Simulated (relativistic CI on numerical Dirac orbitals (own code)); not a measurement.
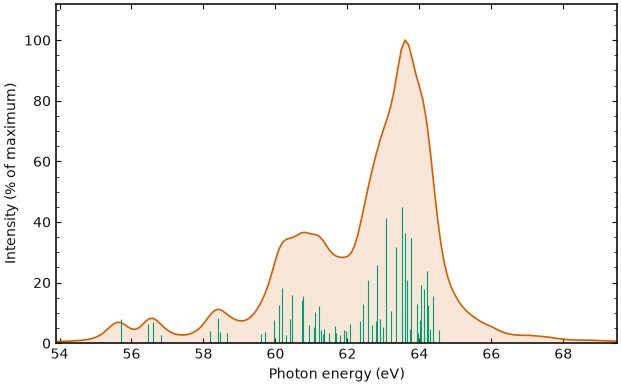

Computed core-level spectrum (absorption) of an ion of charge +7 in a field of Td symmetry with 10Dq = −32,300 cm⁻¹. Sticks are the strongest transitions, on a scale of their own. Multiplet model: relativistic Dirac–Coulomb–Breit theory, one configuration a step, Slater integrals scaled by 0.9, 10 K, Voigt broadening (Lorentzian 0.45 eV, Gaussian 0.3 eV full widths), computed with a radial Dirac CI code.

> Which element and which edge or line is it?

N₆,₇ X-ray absorption of Os VIII (Os⁷⁺), initial configuration [Xe] 4f¹⁴ 5d. The main maxima lie at 56.6 eV (8), 58.4 eV (11), 60.8 eV (37) and 63.6 eV (100), heights in % of the largest; the centroid is at 62.4 eV. The ground state has S = 0.50.

Limits of the model: free-ion energies, so absolute edge positions are off by a few eV from solids.
